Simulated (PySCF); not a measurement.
# Excited-state calculation of C7H5FO2

System: C7H5FO2.
Method: TDA PBE0/def2-SVP, vertical, gas phase, core orbitals frozen in the response (PySCF 2.14.0).

The geometry comes from this level: GFN2-xTB. It belongs to a series of runs on one base structure; here: PBE0/def2-SVP; 1 states, TDA; guess sap.

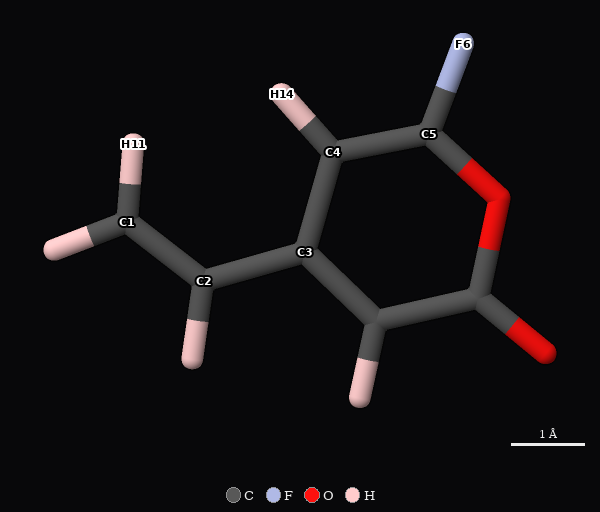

The structure (stick view, seen on its broad side; atoms are numbered from 1 in the order of the input). Bond lengths as drawn: C–C 1.33 to 1.45 Å, C–F 1.33 Å, C–H 1.07 to 1.08 Å and C–O 1.20 to 1.41 Å.

**Input file**
```
{"job": {"kind": "uv", "xc": "PBE0", "basis": "def2-SVP", "nstates": 1, "ntriplets": 0, "tda": true, "scf": {"guess": "sap"}}, "charge": 0, "multiplicity": 1}
C      2.109496     1.561248    -0.316065
C      1.612516     0.342792    -0.498637
C      0.276036    -0.102038    -0.135235
C     -0.673009     0.775958     0.482183
C     -1.880645     0.262658     0.777019
F     -2.834999     0.992264     1.352210
O     -2.277285    -0.971416     0.553206
C     -1.408388    -1.900629    -0.050013
O     -1.826599    -3.009955    -0.228666
C     -0.106103    -1.390293    -0.381482
H      1.550855     2.363833     0.133532
H      3.114418     1.800378    -0.617695
H      2.227296    -0.420123    -0.956987
H     -0.451269     1.801794     0.708449
H      0.563266    -2.098481    -0.843731
```

The first line tells a small driver script what to run in PySCF; the rest is the geometry in Å.

Launch command:
```bash
OMP_NUM_THREADS=1 python <driver script> task.json out
```

**Log**
```
final grid: 139336 points
cycle   1  E = -457.8817812581  dE =  5.322e+01  |g| = 1.079e+01  |ddm| = 3.927e+01
cycle   2  E = -290.9653972245  dE =  1.669e+02  |g| = 1.995e+01  |ddm| = 1.019e+02
cycle   3  E = -469.8296793538  dE = -1.789e+02  |g| = 9.361e+00  |ddm| = 9.673e+01
cycle   4  E = -493.9416852569  dE = -2.411e+01  |g| = 7.920e+00  |ddm| = 2.736e+01
cycle   5  E = -505.1594674404  dE = -1.122e+01  |g| = 4.961e+00  |ddm| = 1.988e+01
cycle   6  E = -506.1120851125  dE = -9.526e-01  |g| = 4.881e+00  |ddm| = 1.767e+01
cycle   7  E = -518.2263885393  dE = -1.211e+01  |g| = 1.911e+00  |ddm| = 1.476e+01
cycle   8  E = -518.3920532737  dE = -1.657e-01  |g| = 1.666e+00  |ddm| = 3.651e+00
cycle   9  E = -519.0108028069  dE = -6.187e-01  |g| = 4.675e-01  |ddm| = 2.026e+00
cycle  10  E = -519.0415146160  dE = -3.071e-02  |g| = 2.421e-01  |ddm| = 5.890e-01
cycle  11  E = -519.0557343148  dE = -1.422e-02  |g| = 1.320e-01  |ddm| = 3.258e-01
cycle  12  E = -519.0580402948  dE = -2.306e-03  |g| = 7.261e-02  |ddm| = 2.115e-01
cycle  13  E = -519.0592321088  dE = -1.192e-03  |g| = 2.643e-02  |ddm| = 1.008e-01
cycle  14  E = -519.0594041817  dE = -1.721e-04  |g| = 7.701e-03  |ddm| = 3.188e-02
cycle  15  E = -519.0594152249  dE = -1.104e-05  |g| = 2.492e-03  |ddm| = 9.648e-03
cycle  16  E = -519.0594163769  dE = -1.152e-06  |g| = 9.739e-04  |ddm| = 2.706e-03
cycle  17  E = -519.0594165789  dE = -2.020e-07  |g| = 1.929e-04  |ddm| = 1.242e-03
cycle  18  E = -519.0594165839  dE = -5.055e-09  |g| = 1.293e-04  |ddm| = 2.463e-04
cycle  19  E = -519.0594165848  dE = -8.247e-10  |g| = 1.083e-04  |ddm| = 2.205e-04
cycle  20  E = -519.0594165878  dE = -3.012e-09  |g| = 3.476e-05  |ddm| = 1.555e-04
cycle  21  E = -519.0594165880  dE = -2.358e-10  |g| = 7.682e-06  |ddm| = 4.019e-05
converged SCF energy = -519.0594165880

Static polarisability (au): isotropic 81.448, principal 35.645 81.012 127.686

Singlet excitations
state   eV       nm        f      main configurations
  1   4.4279    280.0   0.17422   H->L 0.85, H-1->L 0.10
```

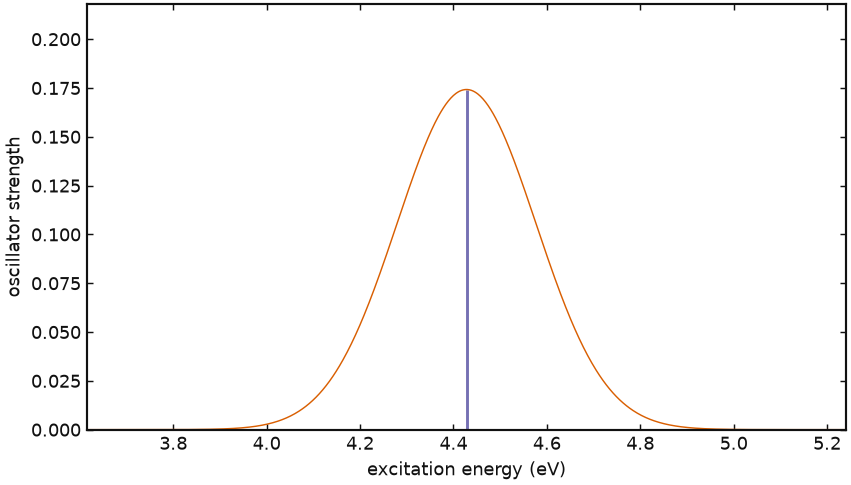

Computed excitations as sticks (degenerate states added up, dark ones marked on the axis), with a Gaussian envelope of 0.35 eV full width at half maximum, scaled to the tallest. Of the 1 states the lowest lies at 4.43 eV (f = 0.174); the strongest line is at 4.43 eV, or 280 nm (f = 0.174).

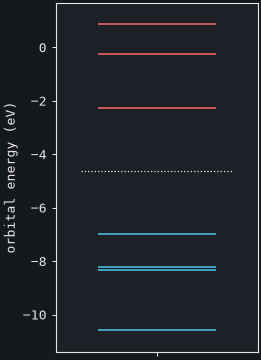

Orbital energies near the frontier; the dotted line parts filled from empty levels, and levels within 0.02 eV of each other stand side by side. Highest filled −7.00 eV, lowest empty −2.28 eV, 4.72 eV apart.

**Results in brief**

```json
{"quantity": "outcome", "value": "converged"}
{"quantity": "total energy", "value": "−519.059417 hartree"}
{"quantity": "HOMO", "value": "−7.00 eV"}
{"quantity": "LUMO", "value": "−2.28 eV"}
{"quantity": "dipole moment", "value": "4.97 D"}
{"quantity": "mean polarisability", "value": "81.45 a.u."}
{"quantity": "lowest excitation", "value": "4.43 eV"}
{"quantity": "hardware", "value": "1 CPU thread, shared host"}
{"quantity": "wall time", "value": "26 s"}
{"quantity": "peak memory", "value": "0.85 GiB"}
```

**Remarks**

Settings chosen away from the usual ones: PBE0/def2-SVP; 1 states, TDA; guess sap.

Hardware: one thread of Arm Neoverse V2. The machine was shared with other jobs.
